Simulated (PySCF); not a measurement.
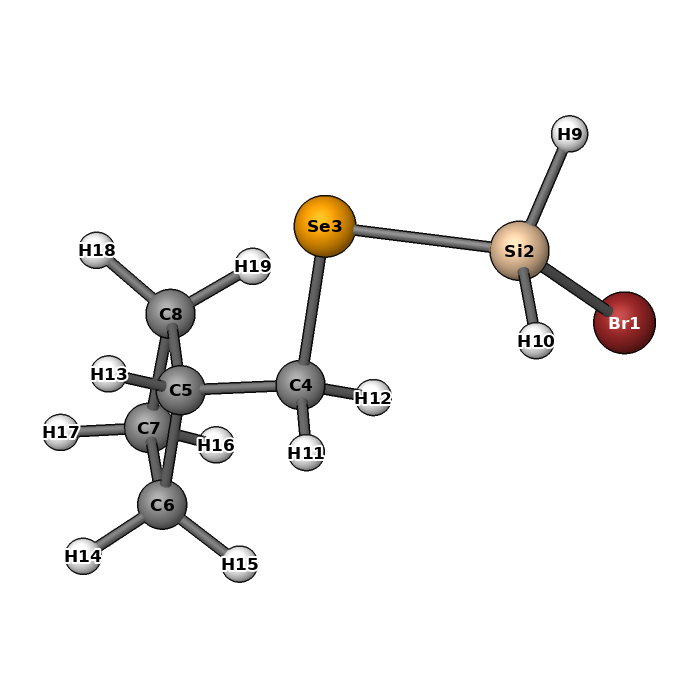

The questions are on isotropic NMR shieldings of the H atoms. Computed geometry: GFN2-xTB optimisation. No frequency run is at hand to confirm it as a minimum. Level of theory: GIAO PBE0/pcSseg-1 NMR shielding, non-relativistic, gas phase (PySCF 2.14.0).

List the isotropic NMR shieldings of the H atoms.

```csv
atom,σ (ppm)
H9,25.84
H10,25.52
H11,28.75
H12,28.82
H13,29.19
H14,29.27
H15,30.03
H16,29.69
H17,29.68
H18,29.42
H19,29.82
```

The geometry is semi-empirical. Around Br, Se, Si such bond lengths and angles can be off by a tenth of an ångström or more and by several degrees, and values that hang on the shape move with them.

Timing: the PBE0/pcSseg-1 NMR shielding run behind this (19 atoms in its input) took 2 min of wall time on one thread of Arm Neoverse N1, with a peak memory of 1.2 GiB. The host was shared with other jobs, which can slow a run.
